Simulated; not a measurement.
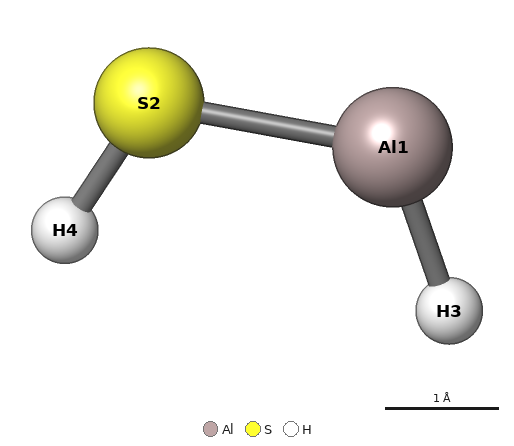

Simulated data, not a measurement (program: the program).

Orthographic view with a scale bar. The species is neutral and a spin doublet. Geometry: moved along internal coordinates away from the minimum.

Reconstruct the coordinates (Å) as seen: x to the right, y up, z towards the viewer, origin at the mean of the atomic positions.

```xyz
4
AlH2S
Al   1.14   0.45   0.33
S   -1.02   0.84   0.16
H    1.64  -1.00  -0.14
H   -1.76  -0.29  -0.36
```

Time and hardware: the PBE-D4/def2-TZVPP run behind this (4 atoms in its input) took 1.9 s of wall time on 2 threads (processor not recorded). The program was a development build.
